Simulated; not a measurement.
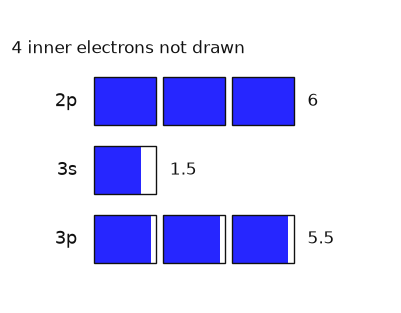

The outer shells as the input fills them: a box for each of the 2l + 1 orbitals, shaded by the share of the shell that is filled, with the electron count at the right.

## Run report: Sc⁴⁺, atomic calculation

System: Sc⁴⁺ (Z = 21, 17 electrons) in the configuration [Ne] 3s1.5 3p5.5.
Method: scalar-relativistic Kohn-Sham, revPBE, spin-unpolarised, spherical densities, point nucleus (the in-house radial solver).

Output:
```
1s      1   2.0000        -163.71896004
2s      1   2.0000         -19.51787032
2p      1   6.0000         -16.35200734
3s      1   1.5000          -3.89250051
3p      1   5.5000          -3.07159827
Etot -759.4279961008209
Ekin 765.316324430212
Encl -1770.277759455113
Eh 282.9920460940041
Exc -37.45860716992398
err 3.5663798793189447e-09
it 13
```

Orbitals:

```csv
orbital,occupation,energy (eV),⟨r⟩ (bohr),outer maximum (bohr)
1s,2,−4455.0,0.07303,0.0478
2s,2,−531.108,0.3430,0.283
2p,6,−444.961,0.3072,0.232
3s,1.5,−105.920,1.031,0.910
3p,5.5,−83.582,1.088,0.940
```

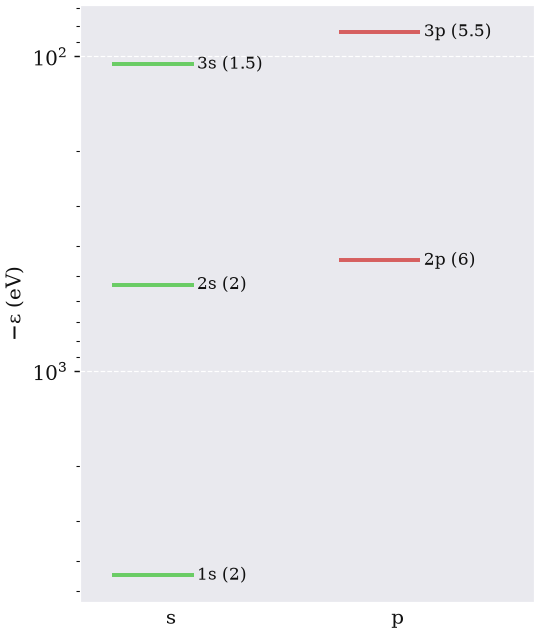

All occupied levels, on a logarithmic scale of binding energy, are drawn (occupations in brackets). The highest occupied level is 3p at −83.6 eV. The highest 4 occupied levels, from the top down, are 3p (−83.6 eV), 3s (−105.9 eV), 2p (−445.0 eV), 2s (−531.1 eV).

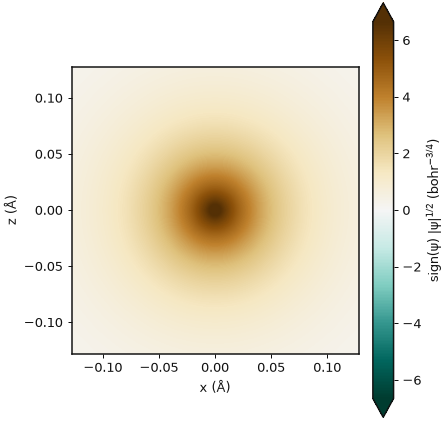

The 1s orbital. The radial function comes from the spherical calculation and is multiplied by a real spherical harmonic; the overall sign is chosen so that the largest lobe of P(r) is positive; at the scalar-relativistic level it is the large component. In the xz plane through the nucleus, the colour gives the signed square root of ψ. (1 bohr = 0.529 Å.) It has no angular node and no radial node. The maximum of P² lies at 0.0478 bohr, ⟨r⟩ = 0.0730 bohr, 90 % of the charge lies within 0.130 bohr, and the eigenvalue is −4455 eV, with 2 electrons in the shell.

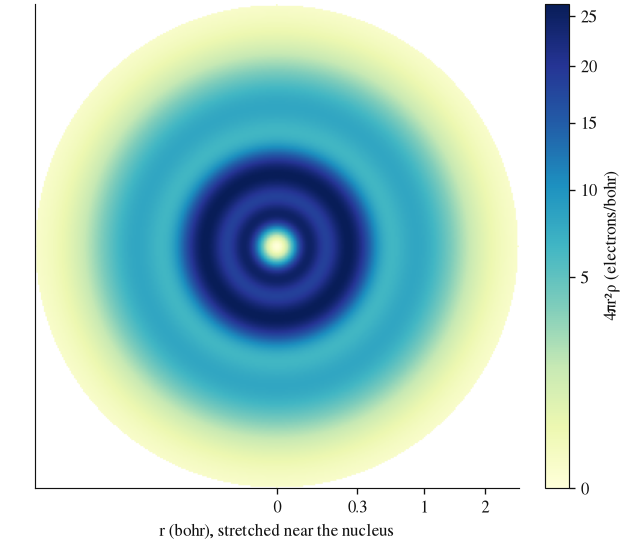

The radial density 4πr²ρ as a disc about the nucleus, with the radius drawn as r to the power 0.5. There are 3 maxima, at r = 0.0502, 0.239 and 0.909 bohr, parted by minima at 0.115 and 0.619 bohr, inside which lie 2.1 and 10.4 electrons.

Input:
```
Z 21
configuration [Ne] 3s1.5 3p5.5
relativity scalar-relativistic
functional pbe_r,pbe
spin unpolarised
nucleus point
c 137.035999084
```

Energies in input and log are in hartree, lengths in bohr.

Summary:

- outcome: converged
- total energy: −759.427996 hartree
- kinetic energy: 765.316324 hartree
- electron–nucleus energy: −1770.2778 hartree
- Hartree energy: 282.992046 hartree
- exchange–correlation energy: −37.458607 hartree
- radius at density 0.001 e/bohr³: 2.60 bohr
- SCF iterations: 13
- hardware: 1 CPU thread, shared host

Cost: the run behind this took 0.08 s of wall time on one thread (processor not recorded).
